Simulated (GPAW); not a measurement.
# Band structure of AlN

A single layer of AlN with a hexagonal cell, flat; a = 3.092 Å in the plane. These bands were computed with LDA in GPAW (a plane-wave cutoff of 600 eV). Dots are the computed points. Zero is the top of the valence band.

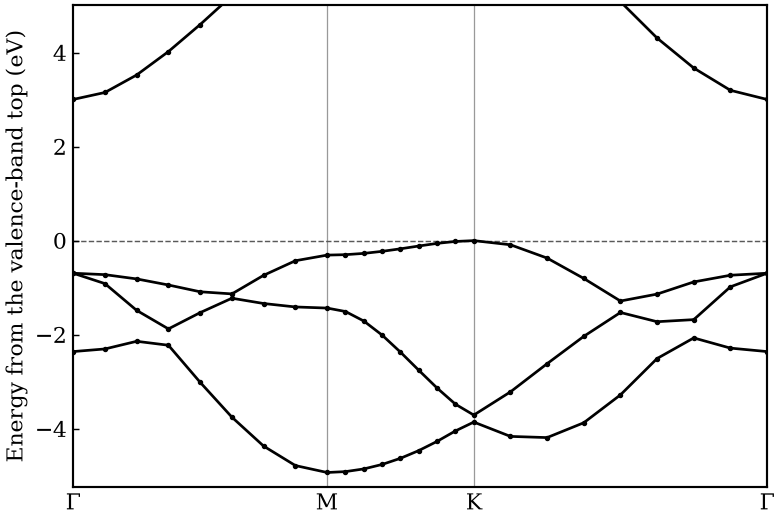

## Read from the plot

1. Where on the path does the valence band peak?
2. Where does the lowest empty state lie?
3. Is the gap on this path direct, and how large is it?

## Answers

1. At K.
2. At Γ.
3. Indirect, 3.00 eV; the smallest vertical gap is 3.70 eV.

LDA as a rule gives too small a gap, so the measured one is probably larger.

Wall times in the study that this comes from, which may hold more runs than are used here (GPAW, LDA, AlN, 2 atoms, cutoff 600 eV), all on 4 MPI ranks of Arm Neoverse V2, shared host:

| run | k-mesh | wall time |
| --- | --- | --- |
| SCF | 12×12×1 | 4.6 s |
| bands | – | 5.2 s |

Each time is that of one step. Some steps read the files of earlier runs, which need not all be listed here.
